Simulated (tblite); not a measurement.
# Frequency calculation, with input and output: C₆H₁₁PSi

C₆H₁₁PSi, SMILES C#CP(C=C)[SiH](C)C, computed with GFN2-xTB harmonic vibrations, gas phase (tblite 0.8.0).

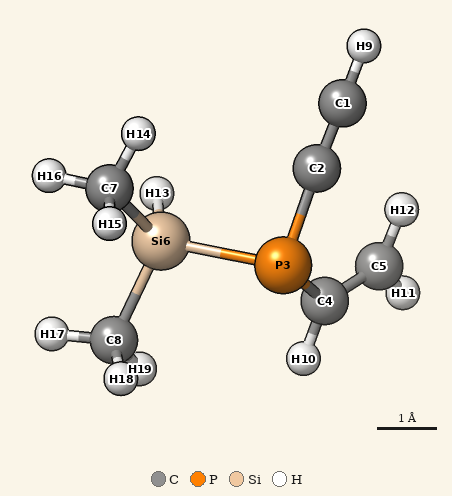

The structure (ball-and-stick view, seen at a tilt; atoms are numbered from 1 in the order of the input). Bond lengths as drawn: C–C 1.20 to 1.32 Å, C–H 1.05 to 1.09 Å, C–P 1.76 to 1.81 Å, C–Si 1.90 Å, H–Si 1.48 Å and P–Si 2.26 Å.

**Input**
```
{"job": {"kind": "ir", "xc": "GFN2-xTB", "basis": "xTB"}, "charge": 0, "multiplicity": 1}
C      2.205333     2.349643     0.268629
C      1.576422     1.382280     0.610116
P      0.663429     0.046397     1.294100
C      1.590750    -1.359987     0.635268
C      2.785395    -1.317222     0.064952
Si    -1.025350     0.048459    -0.212208
C     -2.019340     1.631410     0.140617
C     -2.076910    -1.497985     0.150506
H      2.753529     3.176689    -0.078115
H      1.099979    -2.309846     0.816103
H      3.292740    -2.211504    -0.259755
H      3.295636    -0.382927    -0.101722
H     -0.599210     0.029769    -1.625458
H     -1.404416     2.514411    -0.002128
H     -2.381525     1.646079     1.164609
H     -2.879147     1.712376    -0.516071
H     -3.005800    -1.474758    -0.409654
H     -2.328836    -1.565446     1.205300
H     -1.552483    -2.408587    -0.122222
```

The first line tells a small driver script what to run in tblite; the rest is the geometry in Å.

Launch command:
```bash
OMP_NUM_THREADS=1 python <driver script> task.json out
```

**What the program printed**
```
mode    cm-1     km/mol
  1      26.2      0.10
  2      66.4      0.07
  3      75.8      0.22
  4     101.3      0.06
  5     107.5      0.05
  6     120.1      0.25
  7     134.6      0.68
  8     154.5      1.22
  9     173.4      1.47
 10     199.8      5.52
 11     284.2      0.17
 12     286.5      2.06
 13     404.1     18.67
 14     459.6     13.34
 15     545.2     51.17
 16     581.0    121.17
 17     615.8     55.33
 18     622.9     33.11
 19     654.9     23.52
 20     676.0      3.38
 21     690.1     30.40
 22     713.6      3.17
 23     754.4     12.14
 24     798.0      0.64
 25     826.9    132.52
 26     831.4     95.51
 27     844.5    282.50
 28     872.2     11.45
 29     998.6     12.41
 30    1005.6      6.64
 31    1253.1     13.35
 32    1366.8     15.16
 33    1368.5      7.25
 34    1394.6      1.29
 35    1479.3      0.34
 36    1482.3      0.49
 37    1484.0      0.05
 38    1489.5      0.45
 39    1643.6     12.84
 40    2139.3    275.40
 41    2185.5      1.36
 42    3020.5     24.99
 43    3032.4     10.50
 44    3037.3     33.50
 45    3043.2     21.91
 46    3047.5      7.91
 47    3049.3      6.25
 48    3051.9     54.68
 49    3085.0     27.42
 50    3115.7     30.23
 51    3365.6      0.50
```

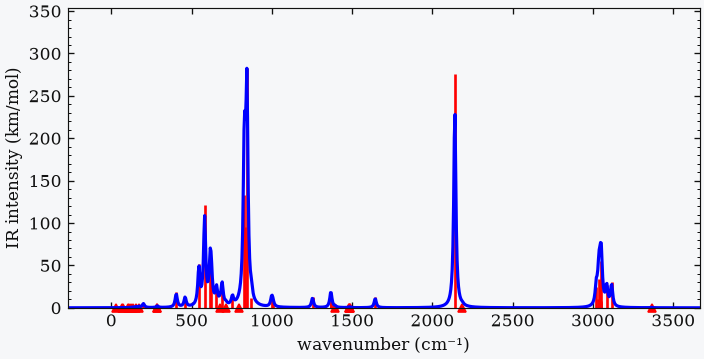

Harmonic infrared spectrum, unscaled: sticks (degenerate modes added up, dark ones marked on the axis) with a Lorentzian envelope of 16 cm⁻¹ full width, scaled to the tallest stick. 51 modes from 26 to 3366 cm⁻¹, none imaginary. The strongest line is at 844 cm⁻¹ (282 km/mol).

**Results in brief**

```csv
quantity,value
outcome,converged
total energy,−614.3207 eV
zero-point energy,89.7200 kcal/mol
hardware,"1 CPU thread, shared host"
wall time,1.5 s
peak memory,0.18 GiB
```

Hardware: one thread of Arm Neoverse N1. The machine was shared with other jobs.
